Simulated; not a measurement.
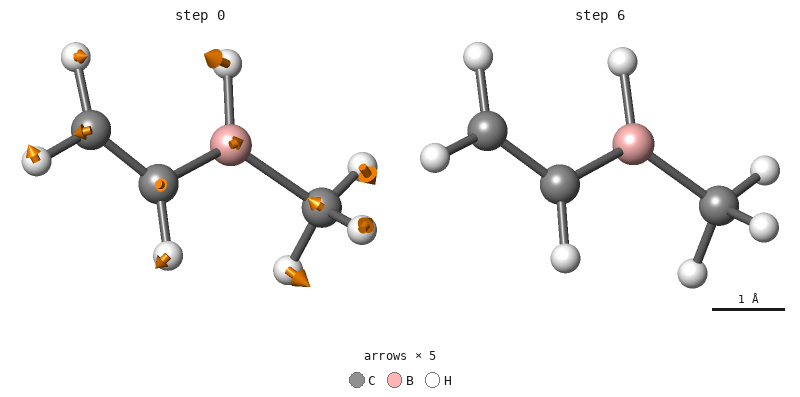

The structure of C3H7B before (left) and after (right) a relaxation, at one scale. The orange arrows give the displacements, 5 times their true length.

Style: ball-and-stick. Shown at a tilt.

The run was meant to prepare an end point of a later path (torsion) calculation, from a guessed geometry; whether the relaxed structure still is that end point isn't judged here.

Computed with RKS B3LYP-D4/def2-SVP.

Input file:
```yaml
crystal:
  periodic: [false, false, false]
  atoms:
    - { symbol: C, position_ang: [-1.7877, 0.3645, 0.9961] }
    - { symbol: C, position_ang: [-0.9749, -0.1198, 0.114] }
    - { symbol: B, position_ang: [0.5211, 0.2476, 0.1426] }
    - { symbol: C, position_ang: [1.6304, -0.3872, -0.896] }
    - { symbol: H, position_ang: [-2.8842, 0.1332, 0.9147] }
    - { symbol: H, position_ang: [-1.5136, 1.1239, 1.75] }
    - { symbol: H, position_ang: [-1.2996, -0.81, -0.6355] }
    - { symbol: H, position_ang: [1.0034, 1.0179, 0.962] }
    - { symbol: H, position_ang: [1.2504, -0.1037, -1.879] }
    - { symbol: H, position_ang: [2.5857, -0.0213, -0.6815] }
    - { symbol: H, position_ang: [1.5344, -1.5021, -0.7669] }
basis:
  gaussian: { orbitals: def2-SVP }
hamiltonian:
  xc: b3lyp
  dispersion: d4
relax:
  f_tol: 0.015
  max_steps: 40
```

Command:
```bash
dft run input.yaml --threads 1 --pin off --max-ram 2048MiB --backend cpu --events-out ev --progress --plain --runs-dir out
```

Q: Describe what moved and what it gained.

A: H8 moves most after the best rigid fit: 0.11 Å. By element the largest moves are H 0.11 Å, C 0.05 Å, B 0.04 Å. Some distances before and after: B3–C4 1.647 → 1.569 Å, C4–H10 1.045 → 1.099 Å, C1–C2 1.294 → 1.347 Å, C2–H7 1.069 → 1.100 Å. Bond angles that change, for instance: C4–B3–H8 113.5° → 121.2°, B3–C4–H9 103.5° → 110.4°, C2–B3–H8 123.0° → 116.9°. After 6 geometry steps the energy has fallen by 37.7 kJ/mol. Largest force component: 3.6 eV/Å at the start, 0.015 eV/Å at the end.

Time and hardware: the B3LYP-D4/def2-SVP relaxation behind this (11 atoms in its input) took 60 s of wall time on one thread (processor not recorded). The program was a development build.
